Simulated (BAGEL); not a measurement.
# HF/STO-3G (density fitting with cc-pvqz-jkfit) run of CH7BSi2 (SMILES CB1[SiH2][SiH2]1)

What is the energy change on altering one bond length of CH7BSi2 at HF/STO-3G (density fitting with cc-pvqz-jkfit)? 

Program for the calculation: BAGEL 1.2.2.

1 further run of the same task is left out (set aside as unsound or not needed).

## (1) The system as given

The species is CH7BSi2 (11 atoms), meant as a singlet with charge 0. SMILES: `CB1[SiH2][SiH2]1`. The shape is that of a PBE0-D4/def2-TZVP optimisation.

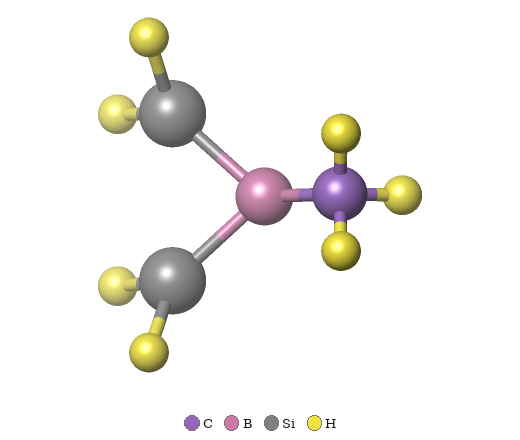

The structure, seen from a chosen angle (carbon purple, boron pink, silicon grey, hydrogen yellow).

## (2) A single-point energy at HF/STO-3G (density fitting with cc-pvqz-jkfit)

File job.json:

```json
{ "bagel" : [

{
  "title" : "molecule",
  "basis" : "sto-3g",
  "df_basis" : "cc-pvqz-jkfit",
  "angstrom" : true,
  "geometry" : [
    { "atom" : "C", "xyz" : [      -0.263900,       1.793500,       0.099500 ] },
    { "atom" : "B", "xyz" : [      -0.450600,       0.243000,      -0.016600 ] },
    { "atom" : "Si", "xyz" : [       0.018800,      -1.148600,       1.199400 ] },
    { "atom" : "Si", "xyz" : [       0.210300,      -0.982900,      -1.318800 ] },
    { "atom" : "H", "xyz" : [       0.165600,       2.121800,       1.048800 ] },
    { "atom" : "H", "xyz" : [      -1.271300,       2.229100,       0.051100 ] },
    { "atom" : "H", "xyz" : [       0.301000,       2.238000,      -0.723000 ] },
    { "atom" : "H", "xyz" : [      -0.479200,      -2.541300,       1.107000 ] },
    { "atom" : "H", "xyz" : [       0.876900,      -0.975400,       2.403900 ] },
    { "atom" : "H", "xyz" : [       1.239000,      -0.662800,      -2.346600 ] },
    { "atom" : "H", "xyz" : [      -0.281200,      -2.371200,      -1.484200 ] }
  ]
},

{ "title" : "hf" },

{ "title" : "print", "file" : "orbitals.molden", "orbitals" : true }

]}
```

Run with:

```
$ BAGEL_NUM_THREADS=1 BAGEL job.json > job.out
```

Standard output:

```text
* using 1 threads per process

  ===============================================================
  ===============================================================

  *** Geometry ***

  { "atom" : "C", "xyz" : [     -0.498699,      3.389224,      0.188028 ] },
  { "atom" : "B", "xyz" : [     -0.851511,      0.459203,     -0.031369 ] },
  { "atom" : "Si", "xyz" : [      0.035527,     -2.170539,      2.266538 ] },
  { "atom" : "Si", "xyz" : [      0.397409,     -1.857412,     -2.492171 ] },
  { "atom" : "H", "xyz" : [      0.312939,      4.009621,      1.981945 ] },
  { "atom" : "H", "xyz" : [     -2.402409,      4.212389,      0.096565 ] },
  { "atom" : "H", "xyz" : [      0.568808,      4.229207,     -1.366272 ] },
  { "atom" : "H", "xyz" : [     -0.905557,     -4.802361,      2.091927 ] },
  { "atom" : "H", "xyz" : [      1.657101,     -1.843239,      4.542713 ] },
  { "atom" : "H", "xyz" : [      2.341371,     -1.252510,     -4.434431 ] },
  { "atom" : "H", "xyz" : [     -0.531391,     -4.480919,     -2.804732 ] },

  Number of auxiliary basis functions:      865

  Since a DF basis is specified, we compute 2- and 3-index integrals:
    o Being stored without compression. Storage requirement is 0.008 GB

  Number of basis functions:       35
  Number of electrons      :       46

    * METHOD: MOLECULE                             0.54

  *** RHF ***

  === Nuclear Repulsion ===
   181.4764284282

      * DIIS with orbital gradients will be used.

  === RHF iteration (sto-3g) ===
      0       -636.89452058          0.00699692           0.04
      1       -636.92851395          0.00210356           0.04
      2       -636.93178382          0.00082381           0.04
      3       -636.93219877          0.00021122           0.04
      4       -636.93224998          0.00009150           0.04
      5       -636.93226346          0.00001608           0.04
      6       -636.93226379          0.00000388           0.04
      7       -636.93226380          0.00000078           0.04
      8       -636.93226380          0.00000023           0.04
      9       -636.93226380          0.00000005           0.04
     10       -636.93226380          0.00000002           0.04
     11       -636.93226380          0.00000001           0.04
    * SCF iteration converged.

    * Permanent dipole moment:
           (   -0.055875,     0.225963,     0.011214) a.u.

    * METHOD: HF                                   0.55

    * METHOD: PRINT                                0.00

  ===============================================================
```

Run time: 1.4 s. Hardware: 1 thread of Intel Xeon 6975P-C (Granite Rapids), shared host; peak memory 0.095 GiB.

## (3) The distorted shape at the same level

File job.json:

```json
{ "bagel" : [

{
  "title" : "molecule",
  "basis" : "sto-3g",
  "df_basis" : "cc-pvqz-jkfit",
  "angstrom" : true,
  "geometry" : [
    { "atom" : "C", "xyz" : [      -0.950368,       1.654942,      -0.864084 ] },
    { "atom" : "B", "xyz" : [      -1.137068,       0.104442,      -0.980184 ] },
    { "atom" : "Si", "xyz" : [      -0.667668,      -1.287158,       0.235816 ] },
    { "atom" : "Si", "xyz" : [      -0.476168,      -1.121458,      -2.282384 ] },
    { "atom" : "H", "xyz" : [      -0.520868,       1.983242,       0.085216 ] },
    { "atom" : "H", "xyz" : [      -1.957768,       2.090542,      -0.912484 ] },
    { "atom" : "H", "xyz" : [      -0.385468,       2.099442,      -1.686584 ] },
    { "atom" : "H", "xyz" : [      -1.165668,      -2.679858,       0.143416 ] },
    { "atom" : "H", "xyz" : [       0.876900,      -0.975400,       2.403900 ] },
    { "atom" : "H", "xyz" : [       0.552532,      -0.801358,      -3.310184 ] },
    { "atom" : "H", "xyz" : [      -0.967668,      -2.509758,      -2.447784 ] }
  ]
},

{ "title" : "hf" },

{ "title" : "print", "file" : "orbitals.molden", "orbitals" : true }

]}
```

Run with:

```
$ BAGEL_NUM_THREADS=1 BAGEL job.json > job.out
```

Standard output:

```text
* using 1 threads per process

  ===============================================================
  ===============================================================

  *** Geometry ***

  { "atom" : "C", "xyz" : [     -1.795935,      3.127387,     -1.632882 ] },
  { "atom" : "B", "xyz" : [     -2.148747,      0.197367,     -1.852279 ] },
  { "atom" : "Si", "xyz" : [     -1.261710,     -2.432376,      0.445628 ] },
  { "atom" : "Si", "xyz" : [     -0.899827,     -2.119248,     -4.313081 ] },
  { "atom" : "H", "xyz" : [     -0.984298,      3.747784,      0.161035 ] },
  { "atom" : "H", "xyz" : [     -3.699645,      3.950552,     -1.724345 ] },
  { "atom" : "H", "xyz" : [     -0.728429,      3.967370,     -3.187182 ] },
  { "atom" : "H", "xyz" : [     -2.202793,     -5.064198,      0.271017 ] },
  { "atom" : "H", "xyz" : [      1.657101,     -1.843239,      4.542713 ] },
  { "atom" : "H", "xyz" : [      1.044134,     -1.514347,     -6.255341 ] },
  { "atom" : "H", "xyz" : [     -1.828628,     -4.742755,     -4.625641 ] },

  Number of auxiliary basis functions:      865

  Since a DF basis is specified, we compute 2- and 3-index integrals:
    o Being stored without compression. Storage requirement is 0.008 GB

  Number of basis functions:       35
  Number of electrons      :       46

    * METHOD: MOLECULE                             0.53

  *** RHF ***

  === Nuclear Repulsion ===
   178.2844660444

      * DIIS with orbital gradients will be used.

  === RHF iteration (sto-3g) ===
      0       -636.54346069          0.01233334           0.04
      1       -636.62415382          0.01007258           0.04
      2       -636.69041945          0.00185515           0.04
      3       -636.69421535          0.00067944           0.04
      4       -636.69468901          0.00033004           0.04
      5       -636.69484833          0.00010906           0.04
      6       -636.69486236          0.00003688           0.04
      7       -636.69486386          0.00001869           0.05
      8       -636.69486420          0.00000763           0.04
      9       -636.69486428          0.00000214           0.04
     10       -636.69486429          0.00000099           0.04
     11       -636.69486429          0.00000041           0.04
     12       -636.69486429          0.00000020           0.04
     13       -636.69486429          0.00000005           0.04
     14       -636.69486429          0.00000003           0.04
     15       -636.69486429          0.00000001           0.04
     16       -636.69486429          0.00000000           0.04
    * SCF iteration converged.

    * Permanent dipole moment:
           (    0.327828,     0.259856,     0.667024) a.u.

    * METHOD: HF                                   0.76

    * METHOD: PRINT                                0.00

  ===============================================================
```

Run time: 1.6 s. Hardware: 1 thread of Intel Xeon 6975P-C (Granite Rapids), shared host; peak memory 0.095 GiB.

## (4) Outcome

Level: HF/STO-3G (density fitting with cc-pvqz-jkfit).

| quantity | value |
| --- | --- |
| first shape: total energy | -636.93226 Eh |
| first shape: dipole moment | 0.59 D |
| first shape: HOMO energy | -4.68 eV |
| first shape: LUMO energy | 7.34 eV |
| first shape: HOMO–LUMO gap | 12.02 eV |
| distorted shape: total energy | -636.69486 Eh |
| distorted shape: dipole moment | 2.00 D |
| distorted shape: HOMO energy | -4.59 eV |
| distorted shape: LUMO energy | 3.58 eV |
| distorted shape: HOMO–LUMO gap | 8.17 eV |
| energy change with the Si3–H9 bond stretched from 1.489 to 2.680 Å | 6.460 eV |

In words: One bond (distorted shape) is far stretched, which a spin-restricted single reference describes badly; a broken-symmetry solution may lie lower. With the Si3–H9 bond stretched from 1.489 to 2.680 Å the energy rises by 6.46 eV (149 kcal/mol). The first shape isn't relaxed at this level, so the change isn't measured from a minimum. A restricted reference can't describe the breaking bond well at this length. The minimal basis adds a large error of its own.
